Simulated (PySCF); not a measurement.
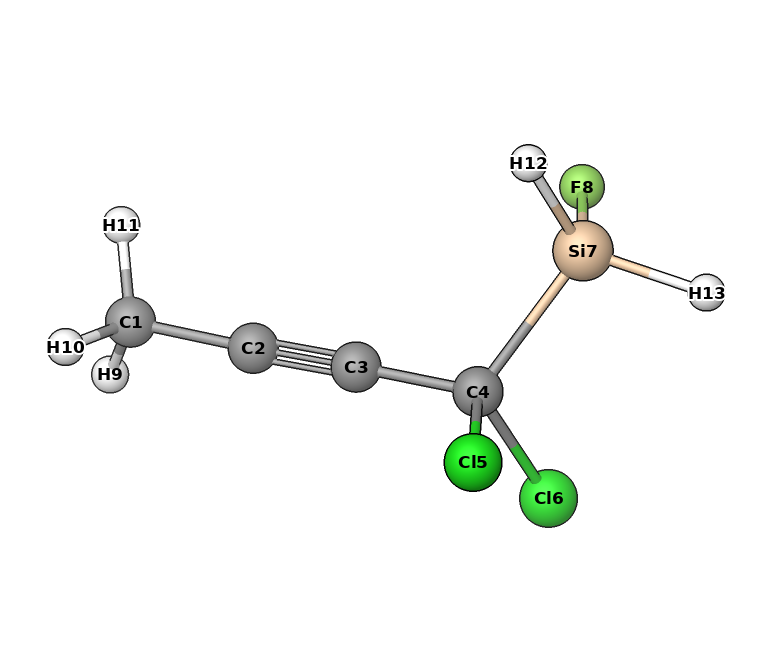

The geometry was computed by an optimisation with GFN2-xTB. No frequency run is at hand to confirm it as a minimum. Electric field gradients from the ground-state density, PBE0/pcSseg-1 (PySCF 2.14.0), non-relativistic apart from any core potentials.

Give the largest field-gradient component, the quadrupole coupling constant and the asymmetry for 35Cl at Cl5 (Q = −81.7 mb), 35Cl at Cl6 (Q = −81.7 mb), 2H at H9 (Q = 2.86 mb), 2H at H10 (Q = 2.86 mb).

| atom | V_zz (a.u.) | e²qQ/h (MHz) | η |
| --- | --- | --- | --- |
| Cl5 | 4.130 | −79.3 | 0.05 |
| Cl6 | 4.237 | −81.3 | 0.04 |
| H9 | 0.308 | 0.207 | 0.03 |
| H10 | 0.308 | 0.207 | 0.03 |

The geometry is semi-empirical. Around Si such bond lengths and angles can be off by a tenth of an ångström or more and by several degrees, and values that hang on the shape move with them.

The PBE0/pcSseg-1 NMR shielding run behind this (13 atoms in its input) took 26 s (wall time) on one thread of Arm Neoverse V2, with a peak memory of 0.81 GiB. The host was shared with other jobs.
